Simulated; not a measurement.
# HfBRh3 (Pm-3m): phonons and vibrational spectra

Wanted: vibrations and spectra of HfBRh3 (Pm-3m); the cell is already relaxed. After the zone centre comes a 2×2×2 q mesh on a 12×12×12 k mesh.

Program: an electronic-structure code. Level of theory: DFT PBEsol, scalar-relativistic, plane waves, PAW; PAW set soft_1. Results are calculated unless marked as measured.

### Step 1. Set-up

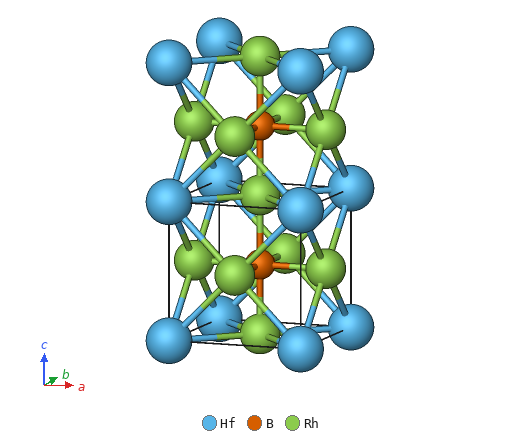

The starting structure, seen slightly off an axis (hafnium blue, boron orange, rhodium green). 1×1×2 cells are drawn. Some periodic images of atoms are drawn too.

### Step 2. Zone-centre response

The cell comes from relaxations at this level that are not shown. The zone centre comes first: it holds the modes that light can see, as far as symmetry allows. No field response is asked, since the mesh shows no gap.

The input, input.yaml:

```yaml
crystal:
  lattice:
    - [4.0784611211, 0.0, 0.0]
    - [0.0, 4.0784611211, 0.0]
    - [0.0, 0.0, 4.0784611211]
  atoms:
    - { symbol: Hf, position: [0.0, 0.0, 0.0] }
    - { symbol: B, position: [0.5, 0.5, 0.5] }
    - { symbol: Rh, position: [0.0, 0.5, 0.5] }
    - { symbol: Rh, position: [0.5, 0.5, 0.0] }
    - { symbol: Rh, position: [0.5, 0.0, 0.5] }
kpoints:
  mp_grid: { grid: [12, 12, 12] }
hamiltonian:
  xc: pbesol
  pseudopotentials: { kind: paw, paw: { folder: soft_1 }, xc_functional: pbe }
scf:
  occupations: { method: methfessel_paxton, width: 0.2 }
output:
  eigenvalues: true
phonons:
  method: dfpt
```

Run with:

```sh
$ dft run input.yaml --threads 4 --pin off --max-ram 10240MiB --backend cpu --events-out ev --progress --plain --runs-dir out
```

Numbers of over 12 decimals in the logs are rounded to 6 here.

What it wrote:

```text
zone centre: on kpoints.mp_grid the ground state, and the responses unless they are solved on pairs of k-points, stand on 343 of the mesh's 1728 k-points, reduced under 8 symmetry operations, with k and −k counted as one. Each operation leaves every solved displacement unchanged or reverses it
Engine: dft, aarch64-unknown-linux-gnu
Pseudopotentials: kind: paw
Pseudopotential: Hf, paw, valence charge 26, recommended cutoff 420 eV (normal), soft_1/Hf.paw
Pseudopotential: B, paw, valence charge 3, recommended cutoff 420 eV (normal), soft_1/B.paw
Pseudopotential: Rh, paw, valence charge 17, recommended cutoff 420 eV (normal), soft_1/Rh.paw
Functional definition: PBEsol
  exchange = pbesol_x
  correlation = pbesol_c
Crystal: 5 atoms, lattice volume = 67.840 Å³
Basis set: ecut = 420 eV, 1357 PW (Γ), exchange–correlation on 60×60×60 points (8 copies of the dense FFT grid, shifted against one another)
Bands: 48, of which v1, the nominal top of the filled ones, is band 40 counted from 1 (39 counted from 0)
Symmetry: 48 space group operations
k-points: 343 of 1728 (irreducible under 8 space group operations)
Non-local potential: Hf, projectors of the file, l = 0: 3, l = 1: 2, l = 2: 2, l = 3: 3
Non-local potential: B, projectors of the file, l = 0: 2, l = 1: 2, l = 2: 1
Non-local potential: Rh, projectors of the file, l = 0: 3, l = 1: 2, l = 2: 2, l = 3: 1
PAW form: soft (Blöchl's): semilocal exchange-correlation on the pseudo side does not see the compensation charge
PAW frozen core: Hf, regenerated for the run's functional, and the local potential with it (the file was generated under x = pbe(κ = 0.804, μ = 0.219515), c = pbe(β = 0.066725))
PAW frozen core: B, regenerated for the run's functional, and the local potential with it (the file was generated under x = pbe(κ = 0.804, μ = 0.219515), c = pbe(β = 0.066725))
PAW frozen core: Rh, regenerated for the run's functional, and the local potential with it (the file was generated under x = pbe(κ = 0.804, μ = 0.219515), c = pbe(β = 0.066725))
PAW one-centre angular grid: Hf, 590 points (default); XC on 64 Gauss nodes
PAW one-centre angular grid: B, 110 points (default); XC on 64 Gauss nodes
PAW one-centre angular grid: Rh, 590 points (default); XC on 64 Gauss nodes
Initial density: superposition of atomic densities (chi_scale 0.1, normalization cell, long waves kept (reshape's long-wave potential 0.00 eV rms))
Initial wavefunctions: pseudopotential atomic-orbital guess
Functional: x = pbesol(κ = 0.804, μ = 0.123457), c = pbesol(β = 0.046)
SCF iter   1: F=—  HF=-34786.639157 eV  |F-HF|=—  |Δ(HF+E_count)|=         —  Δρ=3.35e-1  dr2=1.40e2  ethr=3.10e-3  ⟨swp⟩=5.0  Hψ=49213  notcnv=0
preconditioner: auto → Kerker (q_TF=auto, 2.804 Å⁻¹)  [metal: Δε(μ)=0.022 eV  Ē_g=10.377 eV  σ=0.200 eV  W_gap=0.09  n_scr=26 (ndim 8)  ℏωp=31.2 eV  f_vac=0.000  D(μ)=4.63/eV (n_scr^D=56)]
SCF iter   2: F=—  HF=-34774.222137 eV  |F-HF|=—  |Δ(HF+E_count)|=    1.24e1  S|Δr|=    0.00e0  Δρ=1.22e-1  dr2=1.84e1  ethr=3.10e-3  ⟨swp⟩=3.0  Hψ=35049  notcnv=0  defer=280
SCF iter   3: F=—  HF=-34772.159295 eV  |F-HF|=—  |Δ(HF+E_count)|=    2.06e0  S|Δr|=    0.00e0  Δρ=3.54e-2  dr2=1.77e0  ethr=3.10e-3  ⟨swp⟩=2.4  Hψ=29688  notcnv=0  defer=157
SCF iter   4: F=—  HF=-34771.855178 eV  |F-HF|=—  |Δ(HF+E_count)|=   3.04e-1  S|Δr|=    0.00e0  Δρ=2.08e-2  dr2=5.65e-1  ethr=2.21e-3  ⟨swp⟩=2.0  Hψ=27544  notcnv=0  defer=203
SCF iter   5: F=—  HF=-34771.756246 eV  |F-HF|=—  |Δ(HF+E_count)|=   9.89e-2  S|Δr|=    0.00e0  Δρ=5.77e-3  dr2=2.50e-2  ethr=7.06e-4  ⟨swp⟩=2.0  Hψ=28033  notcnv=0  defer=203
SCF iter   6: F=—  HF=-34771.753706 eV  |F-HF|=—  |Δ(HF+E_count)|=   2.54e-3  S|Δr|=    0.00e0  Δρ=2.99e-3  dr2=1.38e-2  ethr=3.12e-5  ⟨swp⟩=1.0  Hψ=16710  notcnv=0  defer=203
SCF iter   7: F=—  HF=-34771.750470 eV  |F-HF|=—  |Δ(HF+E_count)|=   3.24e-3  S|Δr|=    0.00e0  Δρ=1.09e-3  dr2=2.10e-3  ethr=1.73e-5  ⟨swp⟩=2.0  Hψ=20390  notcnv=0  defer=203
SCF iter   8: F=—  HF=-34771.750202 eV  |F-HF|=—  |Δ(HF+E_count)|=   2.68e-4  S|Δr|=    0.00e0  Δρ=6.30e-4  dr2=7.03e-4  ethr=2.62e-6  ⟨swp⟩=1.1  Hψ=16231  notcnv=0  defer=203
SCF iter   9: F=—  HF=-34771.750044 eV  |F-HF|=—  |Δ(HF+E_count)|=   1.58e-4  S|Δr|=    0.00e0  Δρ=1.72e-4  dr2=4.80e-5  ethr=8.78e-7  ⟨swp⟩=2.0  Hψ=18913  notcnv=0  defer=203
SCF iter  10: F=—  HF=-34771.750037 eV  |F-HF|=—  |Δ(HF+E_count)|=   6.51e-6  S|Δr|=    0.00e0  Δρ=1.10e-5  dr2=4.66e-8  ethr=6.00e-8  ⟨swp⟩=2.0  Hψ=24566  notcnv=0  defer=203
SCF iter  11: F=—  HF=-34771.750037 eV  |F-HF|=—  |Δ(HF+E_count)|=   2.52e-7  S|Δr|=    0.00e0  Δρ=1.96e-6  dr2=2.24e-9  ethr=5.82e-11  ⟨swp⟩=2.1  Hψ=28831  notcnv=0  defer=203
SCF iter  12: F=—  HF=-34771.750037 eV  |F-HF|=—  |Δ(HF+E_count)|=  2.62e-10  S|Δr|=    0.00e0  Δρ=2.40e-7  dr2=2.79e-11  ethr=2.80e-12  ⟨swp⟩=2.0  Hψ=23461  notcnv=0  defer=203
SCF iter  13: F=-34771.750037 eV  HF=-34771.750037 eV  |F-HF|=7.28e-12  |Δ(HF+E_count)|=    0.00e0  S|Δr|=    0.00e0  Δρ=5.99e-8  dr2=2.96e-12  ethr=1.00e-12  ⟨swp⟩=8.5  Hψ=75369  notcnv=0
SCF 1 converged in 13 iterations: F = -34771.750037 eV  dr2 = 2.96e-12
  greatest PAW one-centre occupation: 0.999 electrons in one spin orbital (limit 2), on the Rh atom at site 4 (counted from 0), in its partial waves of l = 0
DFPT response loops at Γ: preconditioner auto → Kerker (q_TF=auto, 2.804 Å⁻¹) (partly filled bands, converged f_vac=0.000); β = 1.00, the filter's whole step (`scf.mixing.beta` (0.50) is not read by the response loops under this deck's `scf.mixing.preconditioner`; to damp them name `kerker` or `kerker_dos`, under which they read `scf.mixing.beta`, and type it under 1.00, their step now; both keys bind the ground state too); Broyden in place of MSR1
SCF converged after 13 iterations
Stability not checked: this state was not tested for a lower state beside it, because cold or Methfessel-Paxton smearing, or corrected tetrahedra, fill the levels in a way that the test cannot read (fill_not_monotonic; see scf.lower_state_search)
Free energy (F): -34771.750037 eV
Harris-Foulkes:  -34771.750037 eV  (|F-HF|=7.28e-12)
Internal energy: -34771.756405 eV  (E = F + TS)
E sigma→0 (E₀):  -34771.751629 eV
Entropy (-TS):   0.006368 eV (1.274 meV/atom)
Fermi energy:    20.838856 eV
Step filling:    the computed levels leave a gap of 0.0000 eV = 0.0 smearing widths at the electron count; against every level under it full and every level over it empty, smearing changes F+E_penalty+E_count by +2.278 meV and its σ→0 estimate by +0.686 meV
--- Per-component energies (eV) ---
  E_band       = -262.454206
  E_kinetic    = 2073.739389
  E_local      = -10863.461795  (includes V_loc(G=0)·N_el)
  E_nonlocal   = 977.855939
  E_hartree    = 4769.425168
  E_xc         = -901.433931
  E_vxc        = -1054.188964  (∫ρ·V_xc dr)
  E_paw        = -18273.403425  (= ΣΔE_a)
  E_vpaw       = -935.249414  (= ΣTr[D̂ρ^β])
  E_aug_tail   = 0.000345  (compensation charges beyond the density's cutoff)
  E_ewald      = -12556.572463
  E_core_change = 2.094369  (= ΣΔE_core)
  E_smearing   = 0.006368  (= −TS)
  E_closure    = -0.000000  (closes the sum)
  Σ components = -34771.750037   (vs F -34771.750037, Δ=0.00e0)
--- Band table (eV; the first three rows and the last of 343) ---
  k-point 0: bands = [... 36 lower, 19.4723, 19.4723, 20.7552, 20.7844, 20.7844, 20.7844, 23.4885, 23.4885, ... 4 higher]
  k-point 1: bands = [... 36 lower, 19.2547, 19.7577, 20.6988, 20.7845, 21.0154, 21.0154, 23.4461, 23.5534, ... 4 higher]
  k-point 2: bands = [... 36 lower, 19.0442, 19.8094, 20.5313, 20.7850, 21.4478, 21.4478, 23.3295, 23.6470, ... 4 higher]
  k-point 342: bands = [... 36 lower, 20.5870, 20.5870, 20.5870, 21.0225, 21.0225, 21.0225, 22.3689, 22.3689, ... 4 higher]
--- Phonons (Γ-DFPT): 4 representative perturbations + reference, on 343 of 1728 k-points (Σ response iterations 14) ---
  k mesh reduced under 8 symmetry operations, with k and −k counted as one. Each operation leaves every solved displacement unchanged or reverses it
  ASR residual: 2.455e-5 → 0.000e0 eV/Å²; symmetrization residual: 9.829e-6 eV/Å²
  ASR residual per site (eV/Å²): 6.07e-6 5.24e-6 2.45e-5 2.45e-5 2.45e-5
  Γ frequencies (cm⁻¹): 0.00 0.00 0.00 107.61 107.61 107.61 128.79 128.79 128.79 140.02 140.02 140.02 587.79 587.79 587.79
  non-analytic LO–TO correction: not included (Born effective charges unavailable; polar crystals: no LO–TO splitting at Γ)
```

Elapsed: 3.2 min, on 4 threads of Arm Neoverse V1, shared host; peak memory 3.3 GiB.

This step gave:

| Item | Value |
| --- | --- |
| volume per atom | 13.57 Å³ |
| gap on the k-mesh | 0 eV |
| sum-rule residual before enforcement | 2.45e-5 eV/Å² |
| point group | m-3m |
| highest optical mode at the zone centre (no LO-TO term) | 587.8 cm⁻¹ |
| lowest optical zone-centre mode | 107.6 cm⁻¹ |

Patterns of degenerate modes are one choice out of their space. The modes at Γ (shares of kinetic energy by element, %):

```
mode  frequency (cm⁻¹)  symmetry  Hf %  B %  Rh %
   1               0.0  acoustic    36    2    62
   2               0.0  acoustic    36    2    62
   3               0.0  acoustic    36    2    62
   4             107.6       T1u    64    1    35
   5             107.6       T1u    64    1    35
   6             107.6       T1u    64    1    35
   7             128.8       T2u     0    0   100
   8             128.8       T2u     0    0   100
   9             128.8       T2u     0    0   100
  10             140.0       T1u     0   11    89
  11             140.0       T1u     0   11    89
  12             140.0       T1u     0   11    89
  13             587.8       T1u     0   86    14
  14             587.8       T1u     0   86    14
  15             587.8       T1u     0   86    14
```

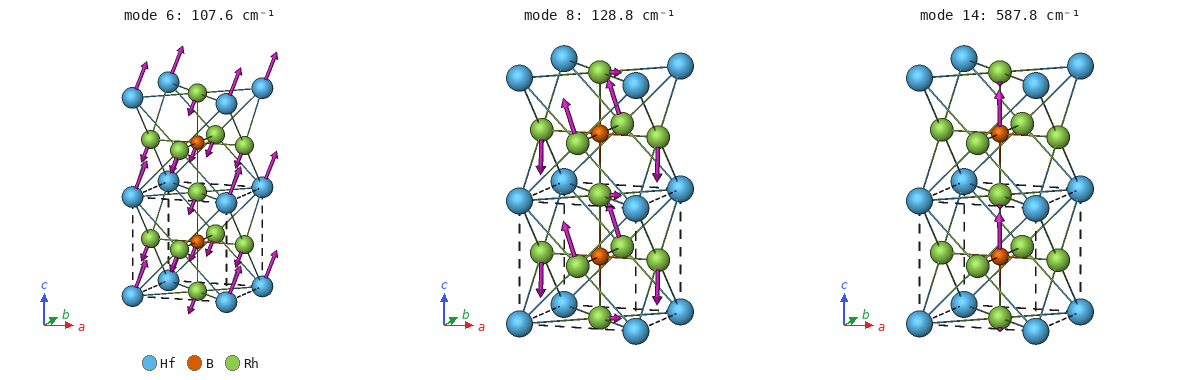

Displacement patterns of modes 6, 8 and 14 at Γ; arrows are exaggerated. 1×1×2 cells are drawn. Some periodic images of atoms are drawn too.

Before it was imposed, the acoustic sum rule was missed by 2.5e-5 eV/Å². Small misses are needed for a sound result but don't prove that mesh and cutoff are converged. The lowest optical mode is real, 108 cm⁻¹.

(Continued in part 2 of 2.)

[Logs are printed without paths, hosts, clocks, repeated set-up lines and the standing remarks that a program may print on its own settings, such as how far it seeks lower states.]

[Hosts, paths, dates, database ids (printed as entryN), source tags and the programs' standing remarks are cut or masked in the printed files.]
